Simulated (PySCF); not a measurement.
## Single-point calculation of CH$_{6}$F$_{2}$Si$_{2}$

- system: CH$_{6}$F$_{2}$Si$_{2}$, SMILES C[SiH](F)[SiH2]F
- method: CCSD(T)/ANO-RCC-VDZ, RHF, sfX2C (PySCF 2.14.0)

The geometry comes from this level: PBE0-D4/def2-TZVP.

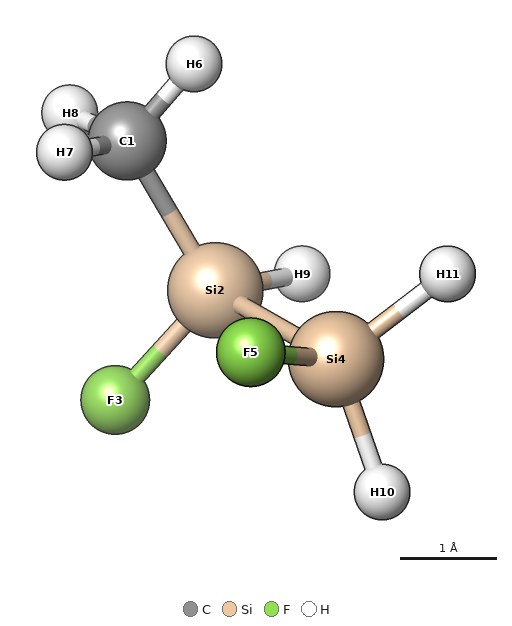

**Figure 1.** The structure (ball-and-stick view, seen at a tilt; atoms are numbered from 1 in the order of the input).

### The input (calc.py)
```python
from pyscf import gto, cc

molecule = gto.M(
    atom='input.xyz',
    max_memory=1860,
    basis='ano-rcc-vdz',
    verbose=3,
    charge=0,
)

mf = molecule.RHF()
mf = mf.x2c()
mf.conv_tol = 1e-10
mf.kernel()
if not mf.converged:
    mf = mf.newton().run(mf.mo_coeff, mf.mo_occ)

mycc = cc.CCSD(mf, frozen=13)
mycc.kernel()
e_t = mycc.ccsd_t()
e_final = mycc.e_tot + e_t
print(f'total energy: {e_final:.8f} hartree')
```

### File input.xyz
```
11

C     -1.088300    -0.495600     1.270300
Si     0.522000    -0.569100     0.346700
F      1.718800    -0.174200     1.347000
Si     0.558300     0.888400    -1.499900
F     -0.005000     2.330700    -1.062900
H     -1.908600    -0.813100     0.620500
H     -1.298900     0.520000     1.612100
H     -1.065900    -1.157900     2.139000
H      0.795200    -1.952900    -0.133600
H      1.924500     1.080500    -2.052300
H     -0.327000     0.370200    -2.579000
```

Run as:
```bash
OMP_NUM_THREADS=1 python calc.py
```

### Log
```
converged SCF energy = -819.540250931517
E(CCSD) = -819.9984789724798  E_corr = -0.4582280409627549
CCSD(T) correction = -0.0107006252690651
total energy: -820.00917960 hartree
```

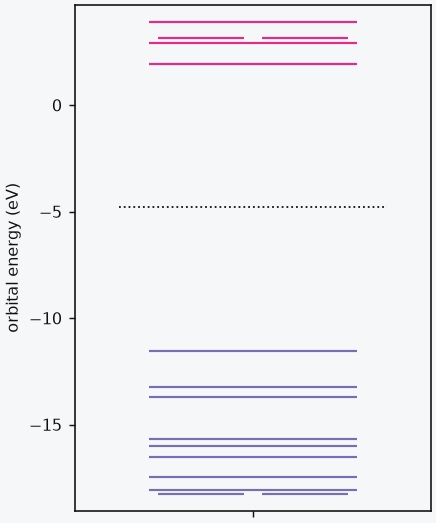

**Figure 2.** Orbital energies near the frontier (SCF reference); the dotted line parts filled from empty levels, and levels within 0.02 eV of each other stand side by side. Highest filled −11.53 eV, lowest empty 1.93 eV, 13.46 eV apart.

### Key numbers

- outcome: converged
- total energy: −820.009180 hartree
- SCF energy: −819.540251 hartree
- correlation energy: −0.468929 hartree
- (T) correction: −0.010701 hartree
- basis functions: 65
- T1 diagnostic: 0.011
- HOMO of the SCF reference: −11.53 eV
- LUMO of the SCF reference: 1.93 eV
- hardware: 1 thread of Arm Neoverse V1, 24 GiB of memory available, shared host
- wall time: 15 s
- peak memory: 0.22 GiB
